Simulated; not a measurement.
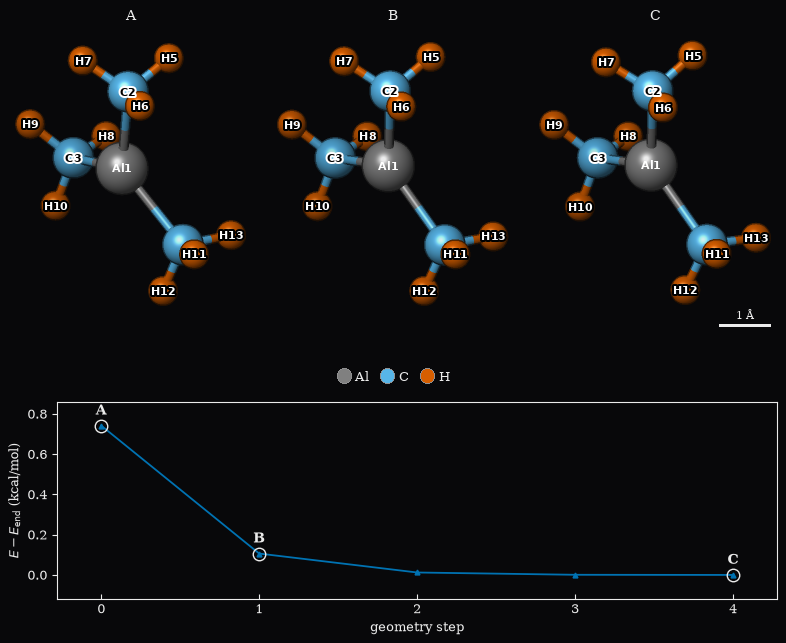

Frames of a relaxation of C3H9Al, marked on the history of the run. Style: ball-and-stick. Shown from a free direction.



The calculation used RKS PBE0-D4/def2-TZVP. Set-up: force threshold 0.005 eV/Å; at most 200 steps.

What happens along the run?

Answer. Over 4 geometry steps the energy falls by 0.74 kcal/mol. Largest force component: 0.66 eV/Å at the start, 0.0034 eV/Å at the end. The atom that moves furthest after the best rigid fit is the Al atom (0.13 Å). By element the largest moves are Al 0.13 Å, H 0.07 Å, C 0.02 Å. Near-neighbour distances that change, for instance: Al–C 1.970 → 1.959 Å. The run took about 9 s of wall time on a shared GPU. From step 0 to 1: the Al atom moves most (0.11 Å), energy −0.64 kcal/mol. From step 1 to 4: an H atom moves most (0.04 Å), energy −0.11 kcal/mol.

```json
{"step": "0", "E − E(0), kcal/mol": "0.00", "largest force component, eV/Å": "0.6638"}
{"step": "1", "E − E(0), kcal/mol": "-0.64", "largest force component, eV/Å": "0.1272"}
{"step": "2", "E − E(0), kcal/mol": "-0.73", "largest force component, eV/Å": "0.0376"}
{"step": "3", "E − E(0), kcal/mol": "-0.74", "largest force component, eV/Å": "0.0131"}
{"step": "4", "E − E(0), kcal/mol": "-0.74", "largest force component, eV/Å": "0.0034"}
```

Hardware: one NVIDIA H100 GPU, with 4 threads of AMD EPYC 7R13. The host and GPU were shared, and the program was a development build.
